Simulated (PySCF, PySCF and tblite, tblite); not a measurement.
# C8H8S: telling isomers apart by computed NMR, part 2 of 4

PySCF and tblite. Atoms count from 0.

### 8 GFN2-xTB relaxation, isomer C, conformer 1

Job settings and geometry (Å):

```
{"job": {"xc": "GFN2-xTB", "basis": "xTB", "kind": "relax"}, "charge": 0, "multiplicity": 1}
C     -2.407600     0.510900     0.360200
C     -1.032700     1.069200     0.553700
S     -0.802400     2.535900     1.251800
C      0.082300     0.286100     0.133100
C      1.597600     0.524200     0.194500
C      1.789500    -0.301100    -1.050100
C      1.837100    -0.958700     0.303000
C      0.327400    -1.228300     0.214500
C      0.280800    -0.579100    -1.121100
H     -3.072200     1.296400    -0.068200
H     -2.391100    -0.379600    -0.299100
H     -2.825500     0.227900     1.356400
H      2.156100     1.355800     0.579200
H      2.529600    -0.225200    -1.823700
H      2.622100    -1.498500     0.797200
H     -0.302800    -1.972300     0.665800
H     -0.391500    -0.702500    -1.950100
```

The program printed:

```text
step      E/eV     max force
  0    -661.62789    0.814
  1    -661.64871    0.395
  2    -661.65608    0.236
  3    -661.65688    0.127
  4    -661.65738    0.050
  5    -661.65746    0.027
  6    -661.65751    0.014
  7    -661.65753    0.011
  8    -661.65754    0.009
  9    -661.65755    0.009
 10    -661.65755    0.008
 11    -661.65756    0.011
 12    -661.65757    0.010
 13    -661.65759    0.010
 14    -661.65762    0.016
 15    -661.65765    0.016
 16    -661.65770    0.017
 17    -661.65775    0.017
 18    -661.65782    0.018
 19    -661.65789    0.022
 20    -661.65798    0.031
 21    -661.65810    0.043
 22    -661.65826    0.043
 23    -661.65843    0.029
 24    -661.65858    0.026
 25    -661.65868    0.033
 26    -661.65878    0.041
 27    -661.65889    0.035
 28    -661.65901    0.027
 29    -661.65909    0.038
 30    -661.65918    0.025
 31    -661.65926    0.023
 32    -661.65936    0.020
 33    -661.65943    0.020
 34    -661.65952    0.026
 35    -661.65960    0.023
 36    -661.65969    0.020
 37    -661.65978    0.023
 38    -661.65990    0.030
 39    -661.66007    0.040
 40    -661.66015    0.043
 41    -661.66036    0.028
 42    -661.66047    0.026
 43    -661.66065    0.027
 44    -661.66081    0.038
 45    -661.66106    0.042
 46    -661.66123    0.031
 47    -661.66133    0.025
 48    -661.66140    0.019
 49    -661.66149    0.023
 50    -661.66159    0.028
 51    -661.66166    0.022
 52    -661.66171    0.020
 53    -661.66175    0.018
 54    -661.66183    0.016
 55    -661.66187    0.014
 56    -661.66194    0.022
 57    -661.66203    0.027
 58    -661.66218    0.031
 59    -661.66235    0.026
 60    -661.66248    0.025
 61    -661.66257    0.033
 62    -661.66266    0.026
 63    -661.66280    0.027
 64    -661.66317    0.041
 65    -661.66350    0.052
 66    -661.66379    0.058
 67    -661.66404    0.064
 68    -661.66428    0.049
 69    -661.66455    0.057
 70    -661.66482    0.035
 71    -661.66502    0.033
 72    -661.66509    0.029
 73    -661.66521    0.032
 74    -661.66535    0.028
 75    -661.66549    0.030
 76    -661.66560    0.025
 77    -661.66567    0.033
 78    -661.66573    0.026
 79    -661.66577    0.020
 80    -661.66582    0.017
 81    -661.66587    0.021
 82    -661.66592    0.022
 83    -661.66597    0.024
 84    -661.66606    0.021
 85    -661.66615    0.024
 86    -661.66614    0.043
 87    -661.66620    0.041
 88    -661.66629    0.013
 89    -661.66632    0.011
 90    -661.66636    0.018
 91    -661.66637    0.012
 92    -661.66641    0.010
 93    -661.66643    0.011
 94    -661.66646    0.016
 95    -661.66648    0.013
 96    -661.66649    0.021
 97    -661.66649    0.017
 98    -661.66651    0.007
 99    -661.66652    0.008
100    -661.66653    0.010
101    -661.66653    0.007
102    -661.66654    0.006
103    -661.66655    0.005
104    -661.66655    0.009
105    -661.66656    0.006
106    -661.66656    0.005
107    -661.66657    0.006
108    -661.66657    0.004
```

Gain 0.039 eV; displacement 0.33 Å root mean square.

### 9 Shieldings, isomer C, conformer 1: PBE0/pcSseg-1

Job settings and geometry (Å):

```
{"job": {"xc": "PBE0", "basis": "pcSseg-1", "kind": "nmr", "pop": false}, "charge": 0, "multiplicity": 1}
C     -2.407386     0.532106     0.322922
C     -1.037395     1.105380     0.496367
S     -0.807030     2.612111     1.098760
C      0.077622     0.295473     0.122664
C      1.592917     0.540068     0.167710
C      1.785691    -0.359883    -1.024279
C      1.836398    -0.932849     0.366489
C      0.327177    -1.209189     0.297483
C      0.277358    -0.643366    -1.075737
H     -3.157438     1.263082     0.611939
H     -2.569854     0.241275    -0.715140
H     -2.523030    -0.359432     0.940190
H      2.149453     1.395642     0.498985
H      2.525390    -0.330223    -1.801233
H      2.623846    -1.439153     0.891235
H     -0.300088    -1.927926     0.791616
H     -0.396954    -0.822119    -1.892707
```

The program printed:

```text
coarse grid: 15272 points
cycle   1  E = -707.0092868183  dE =  2.008e+00  |g| = 3.835e-01  |ddm| = 4.186e+00
cycle   2  E = -706.9701565240  dE =  3.913e-02  |g| = 5.664e-01  |ddm| = 1.413e+00
cycle   3  E = -707.0523514644  dE = -8.219e-02  |g| = 1.455e-01  |ddm| = 9.061e-01
cycle   4  E = -707.0576739359  dE = -5.322e-03  |g| = 4.256e-02  |ddm| = 2.610e-01
cycle   5  E = -707.0581297145  dE = -4.558e-04  |g| = 1.036e-02  |ddm| = 8.131e-02
cycle   6  E = -707.0581540313  dE = -2.432e-05  |g| = 3.884e-03  |ddm| = 1.821e-02
cycle   7  E = -707.0581575443  dE = -3.513e-06  |g| = 6.364e-04  |ddm| = 6.139e-03
final grid: 144392 points
cycle   8  E = -707.1156204079  dE = -4.865e-05  |g| = 1.128e-02  |ddm| = 8.598e-02
cycle   9  E = -707.1155413238  dE =  7.908e-05  |g| = 2.012e-02  |ddm| = 4.654e-02
cycle  10  E = -707.1156526299  dE = -1.113e-04  |g| = 2.740e-03  |ddm| = 3.195e-02
cycle  11  E = -707.1156545725  dE = -1.943e-06  |g| = 3.574e-04  |ddm| = 3.902e-03
cycle  12  E = -707.1156545966  dE = -2.415e-08  |g| = 1.883e-04  |ddm| = 8.415e-04
cycle  13  E = -707.1156546058  dE = -9.157e-09  |g| = 4.156e-05  |ddm| = 2.775e-04
cycle  14  E = -707.1156546062  dE = -4.552e-10  |g| = 1.269e-05  |ddm| = 8.196e-05
converged SCF energy = -707.1156546062

GIAO shielding tensors (ppm)
atom      isotropic    diamagn.    paramagn.     s11        s22        s33       span
  0 C      153.715     248.075     -94.360    135.709    137.651    187.787     52.078
  1 C      -71.330     253.491    -324.821   -243.598   -117.656    147.264    390.862
  2 S     -389.569    1056.203   -1445.772  -1457.760   -332.625    621.679   2079.438
  3 C      124.508     244.698    -120.190     68.461    107.636    197.426    128.965
  4 C      149.363     234.049     -84.686    109.243    129.413    209.434    100.191
  5 C      160.476     250.551     -90.075    127.413    138.963    215.052     87.639
  6 C      160.491     250.624     -90.133    127.453    139.008    215.011     87.558
  7 C      131.736     241.190    -109.454    101.078    126.331    167.798     66.720
  8 C      131.579     241.135    -109.556    100.750    126.343    167.645     66.895
  9 H       28.848      28.401       0.447     24.696     28.503     33.346      8.651
 10 H       29.739      29.119       0.620     24.883     30.466     33.868      8.985
 11 H       29.703      28.954       0.749     24.950     30.236     33.923      8.973
 12 H       28.440      30.916      -2.476     24.119     25.566     35.635     11.517
 13 H       29.351      32.570      -3.218     24.822     25.577     37.655     12.833
 14 H       29.351      32.585      -3.234     24.828     25.573     37.651     12.823
 15 H       28.365      31.556      -3.191     24.533     26.475     34.087      9.554
 16 H       28.367      31.506      -3.139     24.546     26.472     34.083      9.537
```

It took 27 s on 1 thread of Intel Xeon 6975P-C, shared host.

In short: HOMO -6.03 eV, LUMO -1.68 eV; dipole 3.82 D.

### 10 Boltzmann average, isomer C: properties at PBE0/pcSseg-1

Job settings and geometry (Å):

```
{"job": {"study": "conf", "smiles": "CC(=S)[C@@]12[C@@H]3[C@H]4[C@@H]3[C@@H]1[C@H]42", "search": {"seed": 2458, "n_embed": 150, "ff_keep": 22, "window": 2.5, "nmax": 4, "temps": [250, 298.15, 350], "t_ref": 298.15, "order": 0.001}, "level": {"nmr": {"xc": "PBE0", "basis": "pcSseg-1"}}, "kind": "conf"}, "charge": 0, "multiplicity": 1}
C     -2.407386     0.532106     0.322922
C     -1.037395     1.105380     0.496367
S     -0.807030     2.612111     1.098760
C      0.077622     0.295473     0.122664
C      1.592917     0.540068     0.167710
C      1.785691    -0.359883    -1.024279
C      1.836398    -0.932849     0.366489
C      0.327177    -1.209189     0.297483
C      0.277358    -0.643366    -1.075737
H     -3.157438     1.263082     0.611939
H     -2.569854     0.241275    -0.715140
H     -2.523030    -0.359432     0.940190
H      2.149453     1.395642     0.498985
H      2.525390    -0.330223    -1.801233
H      2.623846    -1.439153     0.891235
H     -0.300088    -1.927926     0.791616
H     -0.396954    -0.822119    -1.892707
```

The program printed:

```text
conformer  sym    E(xTB)   E(DFT)   G(298.15 K)  weight  dipole/D
    1     Cs      0.000    0.000    0.000   1.0000    3.822

mean shielding (ppm) by class
class atoms           250 K   298.15 K      350 K
  0 C  0            153.715    153.715    153.715
  1 C  1             -71.33     -71.33     -71.33
  2 S  2           -389.569   -389.569   -389.569
  3 C  3            124.508    124.508    124.508
  4 C  4            149.363    149.363    149.363
  5 C  5,6          160.483    160.483    160.483
  6 C  7,8          131.657    131.657    131.657
  7 H  9,10,11        29.43      29.43      29.43
  8 H  12             28.44      28.44      28.44
  9 H  13,14         29.351     29.351     29.351
 10 H  15,16         28.366     28.366     28.366
```

The search (ETKDG, MMFF94s, GFN2-xTB) embedded 150 structures, kept 2 distinct ones after the force field and 1 after xTB; 1 was carried on (window 2.5 kcal/mol at the search's own energies). Energies: PBE0/pcSseg-1 with D3(BJ).

Conformer by conformer (298 K):

```
no.  group  mirror pair  ΔE xTB  ΔE DFT    ΔG  weight (%)  μ (D)  S2–C1–C3–C4 (°)     A, B, C (GHz)
  1     Cs           no    0.00    0.00  0.00       100.0   3.82                0  3.03, 1.13, 0.93
```

Energies in kcal/mol. ΔG holds xTB vibrations and rotation, symmetry numbers and mirror pairs.

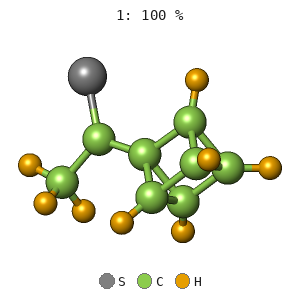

The one conformer.

Shifts against references run at the same level (³³S CS2 504, ¹H TMS 31.72, ¹³C TMS 186.9 ppm of shielding), by class of atoms, at 298 K:

```
       atoms                               environment  average
          C1                       thiocarbonyl carbon    258.3
          C3                three-membered-ring carbon     62.4
      C7, C8                three-membered-ring carbon     55.3
          C4                three-membered-ring carbon     37.6
          C0                             methyl carbon     33.2
      C5, C6                three-membered-ring carbon     26.4
    H15, H16  hydrogen on a three-membered-ring carbon     3.35
         H12  hydrogen on a three-membered-ring carbon     3.28
    H13, H14  hydrogen on a three-membered-ring carbon     2.37
H9, H10, H11               hydrogen on a methyl carbon     2.29
          S2                             thione sulfur      893
```

Effective distances for nuclear Overhauser effects, ⟨r⁻⁶⟩^(−1/6) over all pairs of two classes (Å): H12···H13 2.90; H9···H15 3.12; H13···H15 3.26.

### 11 GFN2-xTB relaxation, isomer D, conformer 1

Job settings and geometry (Å):

```
{"job": {"xc": "GFN2-xTB", "basis": "xTB", "kind": "relax"}, "charge": 0, "multiplicity": 1}
C      2.823600    -0.429500     0.662700
C      1.906700     0.149200    -0.153700
C      0.464300    -0.023900     0.011900
C     -0.072100    -1.305700     0.172100
C     -1.447700    -1.523200     0.309200
C     -2.324700    -0.441400     0.243700
C     -1.817600     0.851300     0.059400
C     -0.431300     1.074200    -0.061200
S      0.110600     2.759900    -0.287600
H      3.871300    -0.257300     0.511900
H      2.526700    -1.055100     1.500800
H      2.241100     0.785100    -0.952700
H      0.586300    -2.174300     0.223500
H     -1.828500    -2.529300     0.435200
H     -3.393800    -0.590600     0.347200
H     -2.520100     1.681900     0.040200
H     -0.701800     3.040700    -1.319100
```

The program printed:

```text
step      E/eV     max force
  0    -663.96623    1.951
  1    -664.01600    1.657
  2    -664.04743    0.390
  3    -664.06140    0.376
  4    -664.07294    0.346
  5    -664.07845    0.232
  6    -664.08555    0.246
  7    -664.09255    0.338
  8    -664.10042    0.311
  9    -664.10552    0.191
 10    -664.10862    0.143
 11    -664.11134    0.156
 12    -664.11493    0.189
 13    -664.11928    0.211
 14    -664.12357    0.208
 15    -664.12749    0.207
 16    -664.13159    0.192
 17    -664.13700    0.235
 18    -664.14360    0.237
 19    -664.15036    0.235
 20    -664.15673    0.214
 21    -664.16007    0.424
 22    -664.16469    0.408
 23    -664.17138    0.151
 24    -664.17552    0.102
 25    -664.18043    0.107
 26    -664.18257    0.126
 27    -664.18566    0.107
 28    -664.18762    0.087
 29    -664.18882    0.076
 30    -664.18976    0.078
 31    -664.19063    0.081
 32    -664.19141    0.086
 33    -664.19209    0.074
 34    -664.19282    0.080
 35    -664.19370    0.071
 36    -664.19464    0.065
 37    -664.19547    0.071
 38    -664.19627    0.063
 39    -664.19709    0.069
 40    -664.19791    0.057
 41    -664.19856    0.054
 42    -664.19901    0.050
 43    -664.19939    0.042
 44    -664.19974    0.043
 45    -664.20001    0.038
 46    -664.20001    0.038
 47    -664.20011    0.029
 48    -664.20036    0.033
 49    -664.20046    0.037
 50    -664.20065    0.032
 51    -664.20082    0.035
 52    -664.20094    0.030
 53    -664.20111    0.037
 54    -664.20129    0.041
 55    -664.20145    0.031
 56    -664.20157    0.023
 57    -664.20170    0.029
 58    -664.20184    0.034
 59    -664.20196    0.025
 60    -664.20205    0.026
 61    -664.20213    0.024
 62    -664.20224    0.027
 63    -664.20239    0.036
 64    -664.20254    0.034
 65    -664.20267    0.027
 66    -664.20280    0.032
 67    -664.20297    0.032
 68    -664.20314    0.039
 69    -664.20328    0.033
 70    -664.20339    0.027
 71    -664.20349    0.026
 72    -664.20359    0.022
 73    -664.20367    0.020
 74    -664.20371    0.017
 75    -664.20374    0.014
 76    -664.20379    0.017
 77    -664.20384    0.016
 78    -664.20388    0.015
 79    -664.20393    0.017
 80    -664.20398    0.018
 81    -664.20406    0.023
 82    -664.20416    0.025
 83    -664.20424    0.021
 84    -664.20431    0.018
 85    -664.20439    0.021
 86    -664.20447    0.025
 87    -664.20454    0.024
 88    -664.20459    0.017
 89    -664.20465    0.020
 90    -664.20473    0.022
 91    -664.20482    0.021
 92    -664.20488    0.017
 93    -664.20491    0.011
 94    -664.20492    0.010
 95    -664.20494    0.009
 96    -664.20495    0.009
 97    -664.20497    0.008
 98    -664.20498    0.010
 99    -664.20500    0.011
100    -664.20502    0.011
101    -664.20504    0.011
102    -664.20506    0.008
103    -664.20507    0.008
104    -664.20507    0.006
105    -664.20508    0.004
106    -664.20508    0.004
107    -664.20508    0.005
108    -664.20509    0.004
109    -664.20509    0.004
```

Gain 0.239 eV; displacement 0.29 Å root mean square.

GFN2-xTB relaxation, isomer D, conformer 2:

Job settings and geometry (Å):

```
{"job": {"xc": "GFN2-xTB", "basis": "xTB", "kind": "relax"}, "charge": 0, "multiplicity": 1}
C      2.615500    -0.904000     0.131300
C      1.776400    -0.037600    -0.488800
C      0.338700    -0.009100    -0.234500
C     -0.415300    -1.179300    -0.411700
C     -1.800000    -1.196500    -0.215600
C     -2.466400    -0.020600     0.114100
C     -1.739300     1.166600     0.273800
C     -0.341300     1.187600     0.109500
S      0.485800     2.749600     0.350000
H      3.667800    -0.885000    -0.072400
H      2.249400    -1.631000     0.853700
H      2.168900     0.683200    -1.183600
H      0.076800    -2.111200    -0.677000
H     -2.354100    -2.118100    -0.358300
H     -3.543000    -0.012900     0.256100
H     -2.277300     2.074700     0.553700
H      1.550500     2.255600     0.989800
```

The program printed:

```text
step      E/eV     max force
  0    -663.99675    2.007
  1    -664.04363    1.669
  2    -664.07472    0.342
  3    -664.08656    0.327
  4    -664.09361    0.240
  5    -664.09580    0.139
  6    -664.09839    0.148
  7    -664.10118    0.242
  8    -664.10466    0.215
  9    -664.10724    0.142
 10    -664.10894    0.096
 11    -664.11049    0.129
 12    -664.11268    0.161
 13    -664.11570    0.189
 14    -664.11906    0.176
 15    -664.12192    0.113
 16    -664.12410    0.110
 17    -664.12598    0.101
 18    -664.12775    0.097
 19    -664.12915    0.081
 20    -664.13021    0.079
 21    -664.13119    0.085
 22    -664.13225    0.084
 23    -664.13335    0.077
 24    -664.13438    0.086
 25    -664.13528    0.072
 26    -664.13606    0.063
 27    -664.13672    0.062
 28    -664.13730    0.057
 29    -664.13788    0.056
 30    -664.13848    0.060
 31    -664.13901    0.058
 32    -664.13941    0.049
 33    -664.13975    0.053
 34    -664.14013    0.061
 35    -664.14055    0.056
 36    -664.14099    0.057
 37    -664.14135    0.034
 38    -664.14135    0.034
 39    -664.14146    0.029
 40    -664.14170    0.044
 41    -664.14181    0.038
 42    -664.14200    0.042
 43    -664.14218    0.038
 44    -664.14234    0.042
 45    -664.14252    0.042
 46    -664.14268    0.034
 47    -664.14282    0.035
 48    -664.14295    0.029
 49    -664.14308    0.026
 50    -664.14318    0.022
 51    -664.14325    0.019
 52    -664.14332    0.021
 53    -664.14341    0.021
 54    -664.14349    0.023
 55    -664.14355    0.022
 56    -664.14359    0.016
 57    -664.14364    0.018
 58    -664.14370    0.024
 59    -664.14378    0.025
 60    -664.14386    0.028
 61    -664.14395    0.027
 62    -664.14404    0.026
 63    -664.14413    0.026
 64    -664.14422    0.022
 65    -664.14430    0.031
 66    -664.14440    0.037
 67    -664.14451    0.028
 68    -664.14460    0.025
 69    -664.14465    0.018
 70    -664.14470    0.019
 71    -664.14475    0.020
 72    -664.14481    0.016
 73    -664.14486    0.017
 74    -664.14490    0.016
 75    -664.14496    0.022
 76    -664.14502    0.025
 77    -664.14506    0.019
 78    -664.14509    0.013
 79    -664.14510    0.011
 80    -664.14512    0.010
 81    -664.14513    0.009
 82    -664.14514    0.006
 83    -664.14514    0.008
 84    -664.14515    0.008
 85    -664.14516    0.009
 86    -664.14517    0.011
 87    -664.14518    0.011
 88    -664.14519    0.010
 89    -664.14521    0.009
 90    -664.14522    0.009
 91    -664.14524    0.008
 92    -664.14525    0.007
 93    -664.14526    0.008
 94    -664.14527    0.007
 95    -664.14528    0.007
 96    -664.14529    0.008
 97    -664.14530    0.007
 98    -664.14530    0.005
 99    -664.14531    0.004
100    -664.14531    0.005
101    -664.14531    0.006
102    -664.14532    0.005
103    -664.14532    0.005
104    -664.14533    0.007
105    -664.14534    0.006
106    -664.14534    0.005
107    -664.14535    0.004
108    -664.14535    0.005
109    -664.14535    0.006
110    -664.14536    0.004
111    -664.14536    0.003
```

The energy fell by 0.149 eV, and the atoms moved 0.17 Å (root mean square).

(Part 2 of 4 ends here.)
